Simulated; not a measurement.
# Calculations on TiNH4OF3

**1. Relaxation**

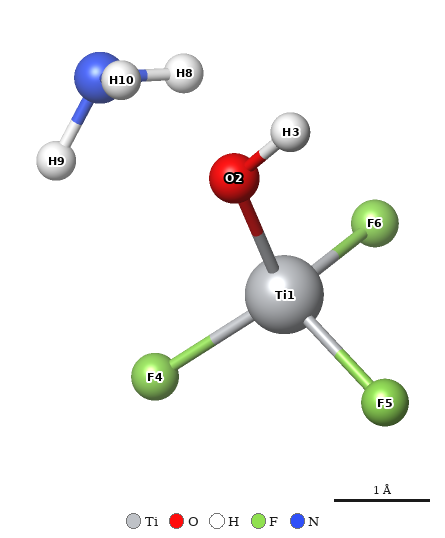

TiNH4OF3, before the relaxation. Style: ball-and-stick. Shown from a free direction.

The run was meant to prepare an end point of a later path (reaction) calculation, from a guessed geometry; whether the relaxed structure still is that end point isn't judged here.

Method: RKS PBE0/def2-SVP.

Input
```yaml
crystal:
  periodic: [false, false, false]
  atoms:
    - { symbol: Ti, position_ang: [-0.087565, 0.116094, 0.052183] }
    - { symbol: O, position_ang: [-0.207693, 0.126554, 1.904629] }
    - { symbol: H, position_ang: [-1.026021, 0.17425, 2.419441] }
    - { symbol: F, position_ang: [1.551218, 0.324339, -0.473004] }
    - { symbol: F, position_ang: [-1.021861, 1.443113, -0.540405] }
    - { symbol: F, position_ang: [-0.830125, -1.296455, -0.629851] }
    - { symbol: "N", position_ang: [1.544815, -2.384752, 1.343673] }
    - { symbol: H, position_ang: [0.842808, -2.784642, 0.723499] }
    - { symbol: H, position_ang: [2.240667, -1.910604, 0.769968] }
    - { symbol: H, position_ang: [1.079656, -1.672397, 1.936867] }
basis:
  gaussian: { orbitals: def2-SVP }
hamiltonian:
  xc: pbe0
relax:
  f_tol: 0.03
  max_steps: 50
```

Command:
```bash
dft run input.yaml --threads 4 --pin off --max-ram 5120MiB --backend cpu --events-out ev --progress --plain --runs-dir out
```

### Predict the outcome.

The largest move after the best rigid fit is that of N7, 0.64 Å. By element the largest moves are N 0.64 Å, H 0.56 Å, F 0.33 Å, Ti 0.32 Å, O 0.20 Å. Among the contacts that change: Ti1–N7 3.254 → 2.309 Å, Ti1–H9 3.169 → 2.849 Å, Ti1–H8 3.119 → 2.846 Å, Ti1–O2 1.856 → 1.798 Å. New bonds form, among them: Ti1–N7 (3.25 → 2.31 Å). Bond angles that change, for instance: O2–Ti1–F5 107.6° → 96.7°, F4–Ti1–F5 108.4° → 99.8°, Ti1–O2–H3 125.9° → 119.4°. Among other motions, torsion angles change about Ti1–O2 by about 50°. After 11 accepted moves (12 points after the start) the energy has fallen by 0.811 eV. Largest force component: 2 eV/Å at the start, 0.021 eV/Å at the end. The line search rejected the trial step at point 3 of the run, counted from 0.

History of the run:

```json
{"step": "0", "E − E(0), eV": "0.0000", "largest force component, eV/Å": "1.9976", "note": ""}
{"step": "1", "E − E(0), eV": "-0.1000", "largest force component, eV/Å": "1.0091", "note": ""}
{"step": "2", "E − E(0), eV": "-0.1334", "largest force component, eV/Å": "0.4556", "note": ""}
{"step": "3", "E − E(0), eV": "-0.1288", "largest force component, eV/Å": "0.5183", "note": "rejected"}
{"step": "4", "E − E(0), eV": "-0.1549", "largest force component, eV/Å": "0.2887", "note": ""}
{"step": "5", "E − E(0), eV": "-0.1768", "largest force component, eV/Å": "0.6805", "note": ""}
{"step": "6", "E − E(0), eV": "-0.2088", "largest force component, eV/Å": "0.4524", "note": ""}
{"step": "7", "E − E(0), eV": "-0.2496", "largest force component, eV/Å": "1.1750", "note": ""}
{"step": "8", "E − E(0), eV": "-0.5890", "largest force component, eV/Å": "1.2093", "note": ""}
{"step": "9", "E − E(0), eV": "-0.7918", "largest force component, eV/Å": "0.5452", "note": ""}
{"step": "10", "E − E(0), eV": "-0.8099", "largest force component, eV/Å": "0.0803", "note": ""}
{"step": "11", "E − E(0), eV": "-0.8111", "largest force component, eV/Å": "0.0333", "note": ""}
{"step": "12", "E − E(0), eV": "-0.8114", "largest force component, eV/Å": "0.0205", "note": ""}
```

The structure at the end:

```xyz
10

Ti    0.0048   -0.1574    0.1980
O    -0.3469   -0.0083    1.9547
H    -0.9245    0.6992    2.2642
F     1.5898    0.3721   -0.3546
F    -0.9622    1.2083   -0.3210
F    -0.8069   -1.4481   -0.6814
N     1.2432   -1.9296    1.0078
H     0.9181   -2.8181    0.6284
H     2.2339   -1.8299    0.7895
H     1.1366   -1.9528    2.0214
```

The end point in the same view:

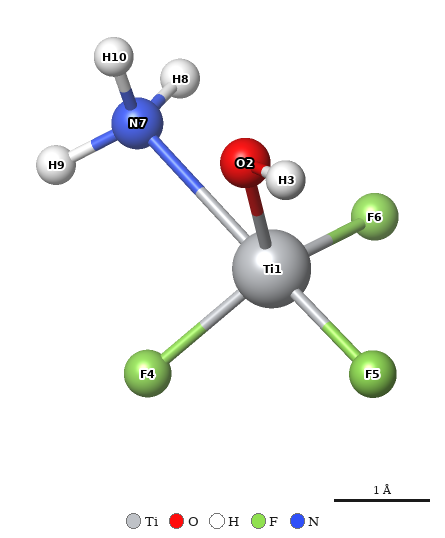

Limits of the set-up: the start holds two separate molecules, 2.2 Å apart at their closest, whose relative position is a soft coordinate and is computed without a dispersion correction.

**2. Relaxation**

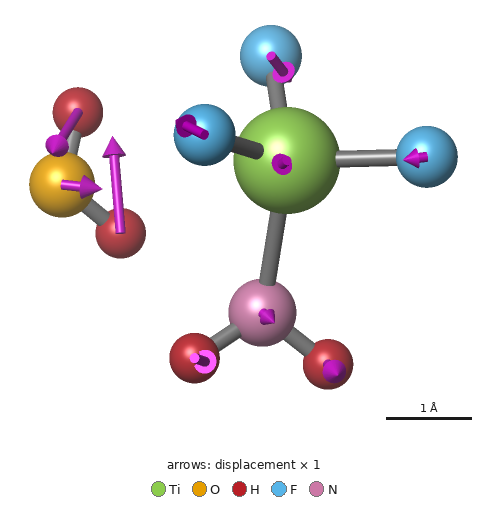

This is a relaxation of TiNH4OF3. The starting structure is drawn; purple arrows show the displacements, at their true length. The two geometries are superimposed by the best rigid fit.

A ball-and-stick model, seen at a tilt.

The run was meant to prepare an end point of a later path (reaction) calculation, from a guessed geometry; whether the relaxed structure still is that end point isn't judged here.

These are results of RKS PBE0/def2-SVP, not measurements. Set-up: no spin polarisation; force threshold 0.03 eV/Å; at most 50 steps.

**Describe the change and its energy.**

The atom that moves furthest after the best rigid fit is an H atom (1.30 Å). Largest moves by element: H 1.30 Å, F 0.65 Å, O 0.51 Å, Ti 0.36 Å, N 0.24 Å. Some distances before and after: O–Ti 3.108 → 2.337 Å, H–Ti 3.215 → 2.692 Å, H–Ti 2.906 → 2.693 Å, N–Ti 1.990 → 1.847 Å. New bonds form, among them: O–Ti (3.11 → 2.34 Å). Among the angles between lasting bonds that change: F–Ti–N 105.5° → 98.5°, F–Ti–F 109.1° → 104.0°, F–Ti–N 111.2° → 116.3°. After 16 accepted moves (18 points after the start) the energy has fallen by 13.0 kcal/mol. Largest force component: 1.6 eV/Å at the start, 0.012 eV/Å at the end. The line search rejected the trial steps at points 8, 14 of the run, counted from 0.

Limits of the set-up: the start holds two separate molecules, 2.3 Å apart at their closest, whose relative position is a soft coordinate and is computed without a dispersion correction.

**3. Path**

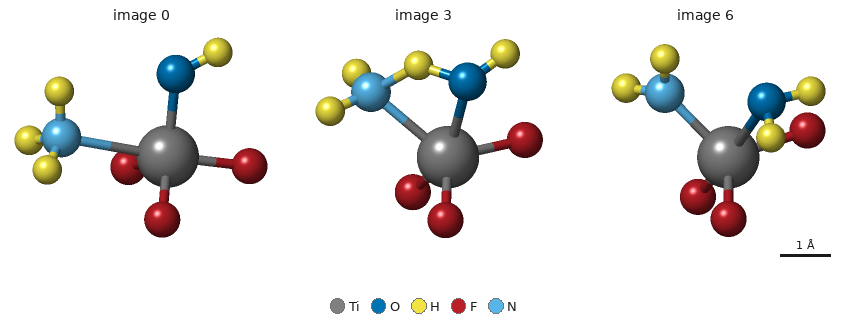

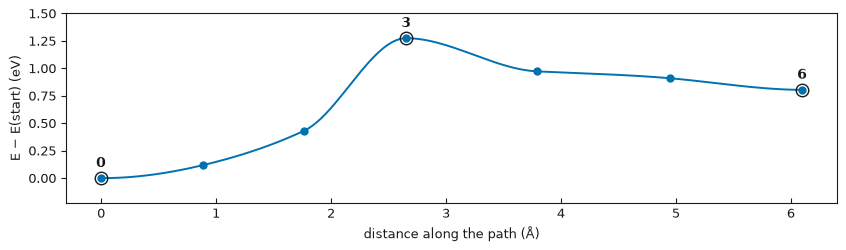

A nudged-elastic-band calculation for TiNH4OF3. Images are numbered from 0 (start) to 6 (end). Style: ball-and-stick. Shown at a tilt.

Method: RKS PBE0/def2-SVP. Settings: 5 movable images; climbing image; force threshold 0.05 eV/Å; iteration limit 60; starting path through a guess of the saddle point.

Q: Describe the mechanism and the energy profile.

A: The highest point, image 3, lies 1.28 eV above the start and 0.47 eV above the end; the end is at +0.80 eV relative to the start. A hydrogen atom shifts from one atom to another. Breaking: H–N (1.02 → 3.32 Å). Forming: H–O (2.45 → 0.97 Å). The band converged in 25 iterations. The largest component of the band force went from 190 to 0.03 eV/Å. The climbing image converged on the top of the path. Its vibrational analysis gives one imaginary mode (853i cm⁻¹), as a transition state must have.

Wall-clock times: PBE0/def2-SVP relaxation (2 runs, 10 atoms), 30 to 44 s each; PBE0/def2-SVP vibrational analysis, 88 s; PBE0/def2-SVP path search (10 atoms), 4.5 min. They ran on 4 threads of Arm Neoverse V2. Each time covers all that its run computed. The hosts were shared, so the times are rough. The program was a development build.
